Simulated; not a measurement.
Input file:

```
crystal:
  periodic: [false, false, false]
  atoms:
    - {symbol: Si, position_ang: [-0.581435, -0.085713, 0.474233]}
    - {symbol: N, position_ang: [1.327279, 0.437913, 0.160534]}
    - {symbol: C, position_ang: [-1.263555, -0.795659, -0.914319]}
    - {symbol: H, position_ang: [1.833091, -0.398849, -0.116004]}
    - {symbol: H, position_ang: [-0.286994, -0.887170, 1.687198]}
    - {symbol: Cl, position_ang: [-1.040585, 1.870526, 1.050457]}
    - {symbol: H, position_ang: [1.796621, 0.882702, 0.946981]}
    - {symbol: H, position_ang: [1.338834, 1.077770, -0.630153]}
    - {symbol: H, position_ang: [-1.672640, -0.237572, -1.746908]}
    - {symbol: H, position_ang: [-1.450615, -1.863846, -0.912019]}
basis:
  gaussian: {orbitals: def2-TZVPP}
hamiltonian: {xc: pbe0, dispersion: d4}
output: {orbitals: {seedname: orbitals}}
```

Run with:

```sh
dft run in.yaml --threads 4 --pin off --events-out ev --progress --plain --max-ram 9574MiB
```

The product side of a reaction path; geometry: PBE0-D4/def2-TZVP.

These are results of RKS PBE0-D4/def2-TZVPP, not measurements.

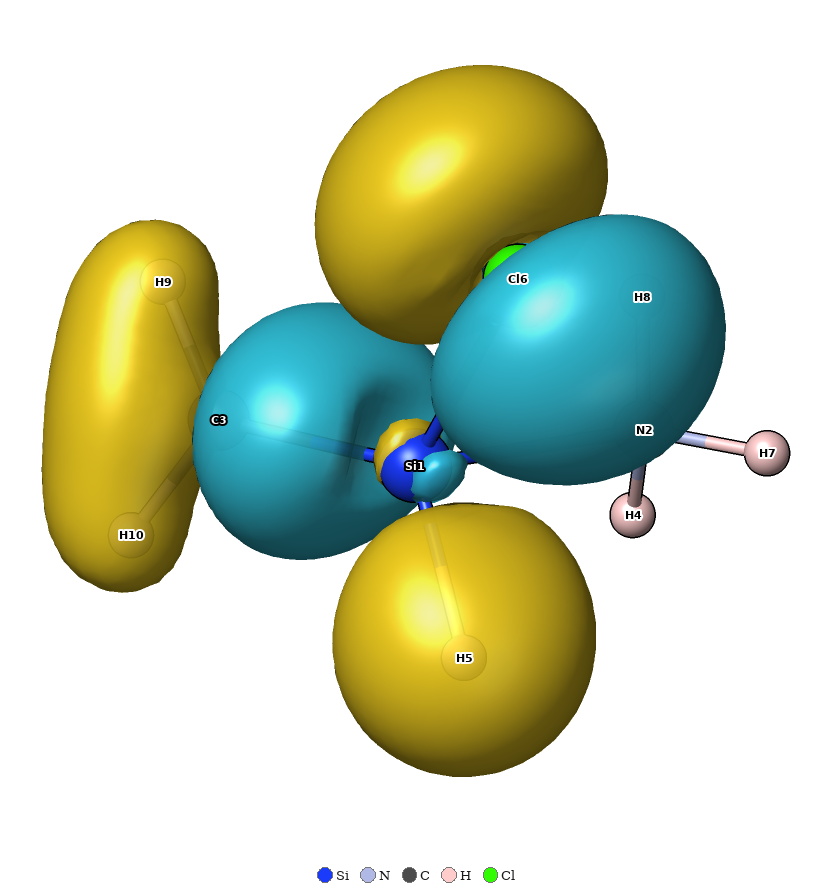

CH6ClNSi. The HOMO−1 at ±0.1 Å⁻³ᐟ² (yellow and cyan are the two phases), seen from one side.

Q: What is the character of this orbital?

A: Its weight (Hirshfeld) is mainly on Cl6 (about 50 %), C3 (about 15 %), Si1 (about 15 %) and H5 (about 10 %). Its energy is −8.58 eV.

The PBE0-D4/def2-TZVPP run behind this (10 atoms in its input) needed 1.9 s of wall time on 4 threads of Arm Neoverse V2. The host was shared with other jobs. The program was a development build.
